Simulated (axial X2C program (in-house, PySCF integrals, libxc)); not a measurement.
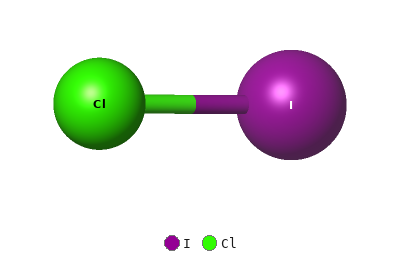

*The molecule at the reference distance of 2.335 Å.*

# Relativistic diatomic calculation, with input and output: ICl

- system: ICl, single determinant with Ω = 1 (not the lowest found). The distance is the PBE0 minimum at charge 0.
- method: expectation values, HF and Kohn-Sham, two-component X2C with atomic mean-field Coulomb and Gaunt terms, I dyall-cv3z, Cl dyall-av3z (cores contracted) (axial X2C program (in-house, PySCF integrals, libxc))

**Summary**

| quantity | value |
| --- | --- |
| outcome | converged; the levels of theory disagree widely |
| hardware | 1 thread of Arm Neoverse N1, 98 GiB of memory available, shared host |
| wall time | 8 s |
| peak memory | 0.37 GiB |

**Input file**
```
{"zs": [53, 17], "q": 0, "bas": ["dyall-cv3z", "dyall-av3z"], "r0": 2.32, "levels": ["PBE0", "HF", "BP86", "TPSSh", "BHandHLYP"], "nst": 3}
```

The line is the task of a batch: nuclear charges, charge, bases, the levels to run, a first guess of the distance and further settings. This report covers the levels named above. The log is that of the reference distance.

The run was one of a batch that the task file lists, launched with:
```bash
python <driver script> task.json out
```

**The program's output**
```
two-component X2C + atomic mean field  PBE0
basis functions 186  fitting functions 937  grid points 5081
iter        total energy     max residual
   1      -7573.594158543     1.69e+00
   2      -7573.719745173     6.42e-03
   3      -7573.719746859     2.42e-03
   4      -7573.719812642     3.25e-04
   5      -7573.719813394     2.03e-04
   6      -7573.719813448     3.79e-05
   7      -7573.719813469     1.86e-05
   8      -7573.719813470     5.20e-06
converged
one-electron -10788.59508985  Coulomb 3226.13878351  exact exchange -51.96565901  xc functional -159.08682601  nuclear repulsion 204.19214862  atomic mean-field constant -4.40317073
```

**Expectation values by level of theory**

```csv
quantity,PBE0,HF,BP86,TPSSh,BHandHLYP
effective field for an electron dipole moment (GV/cm),−13.2,−15.9,−12.2,−12.7,−14.1
field gradient at the first nucleus (a.u.),2.21,0.350,2.61,2.50,1.55
field gradient at the second nucleus (a.u.),1.35,2.18,1.15,1.23,1.61
"A∥/gI, first nucleus (MHz)",−88.1,−193,−61.1,−98.3,−96.3
"A∥/gI, second nucleus (MHz)",−172,−314,−138,−158,−221
```

Each column comes from one determinant with 2 or more unpaired spinors, which can mix states, in a basis with contracted cores. The levels disagree widely: A∥/gI at the first nucleus runs from −193 to −61.1 MHz, A∥/gI at the second nucleus runs from −314 to −138 MHz and the field gradient at the first nucleus runs from 0.350 to 2.61 a.u. They may not all have settled in the same state, and these values aren't reliable properties of the molecule.

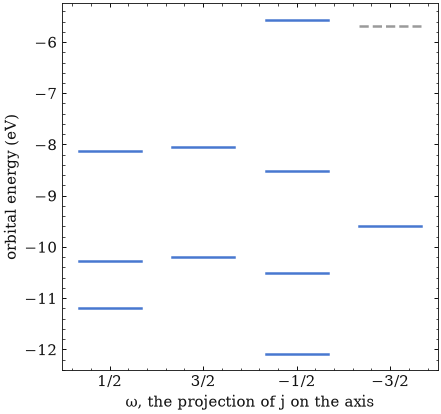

*Orbital energies (PBE0) near the frontier at 2.33 Å, filled (solid) and empty (dashed).*

The highest filled spinor (−1/2; 46 % I p, 29 % Cl p) lies at −5.57 eV, the lowest empty one (−3/2; 70 % I p, 24 % Cl p) at −5.69 eV.
